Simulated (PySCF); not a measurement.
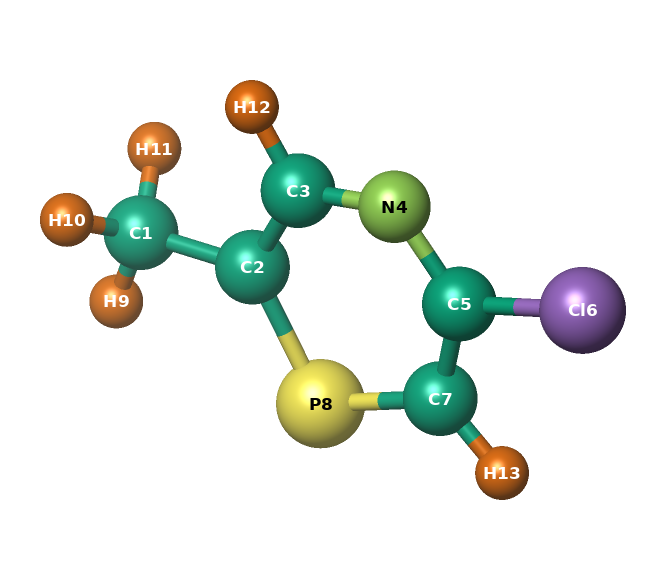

Computed geometry: GFN2-xTB optimisation. No frequency run is at hand to confirm it as a minimum. Properties computed with B3LYP/pcJ-1 indirect spin-spin coupling, non-relativistic, gas phase (PySCF 2.14.0). Isotopes: 13C, 1H, 15N, 31P.

Give the spin–spin coupling constants of these pairs, with the number of bonds between them: C2/P8, N4/C5, C7/P8, N4/P8, N4/H13, P8/H12.

```tsv
pair	bonds apart	J (Hz)
C2, P8	1	−69.9
N4, C5	1	−8.3
C7, P8	1	−73.4
N4, P8	3	−7.4
N4, H13	3	−0.9
P8, H12	3	3.3
```

The geometry is semi-empirical. Around P such bond lengths and angles can be off by a tenth of an ångström or more and by several degrees, and values that hang on the shape move with them.

Timing: the B3LYP/pcJ-1 indirect spin-spin coupling run behind this (13 atoms in its input) took 83 s (wall time) on one thread of Arm Neoverse V1, with a peak memory of 1.1 GiB. The host was shared with other jobs.
